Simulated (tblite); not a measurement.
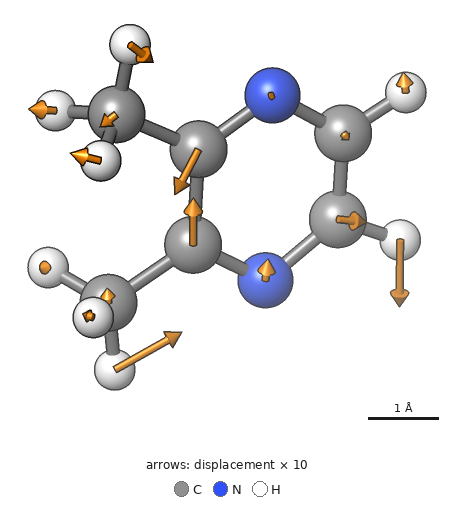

A relaxation of C6H8N2 (charge −1, multiplicity 2). The starting structure is drawn; orange arrows show the displacements, magnified 10 times. The two geometries are superimposed by the best rigid fit.

The picture is a ball-and-stick view, seen from a free direction.

These are results of GFN2-xTB geometry optimisation, gas phase in tblite 0.8.0, not measurements. 

What happened in the run?

The energy falls by 0.502 eV in 25 geometry steps. An H atom moves most after the best rigid fit: 0.11 Å. Largest moves by element: H 0.11 Å, C 0.08 Å, N 0.04 Å. Among the contacts that change: C–C 1.509 → 1.366 Å, C–N 1.316 → 1.378 Å, C–N 1.350 → 1.378 Å, C–C 1.482 → 1.508 Å. Among the angles between lasting bonds that change: C–C–H 113.7° → 121.1°, C–C–N 128.8° → 124.1°, C–C–H 112.7° → 108.9°.

Time and hardware: the GFN2-xTB geometry optimisation behind this (16 atoms in its input) took 0.14 s on one thread of Arm Neoverse V1, with a peak memory of 0.18 GiB. The host was shared with other jobs, which can slow a run.
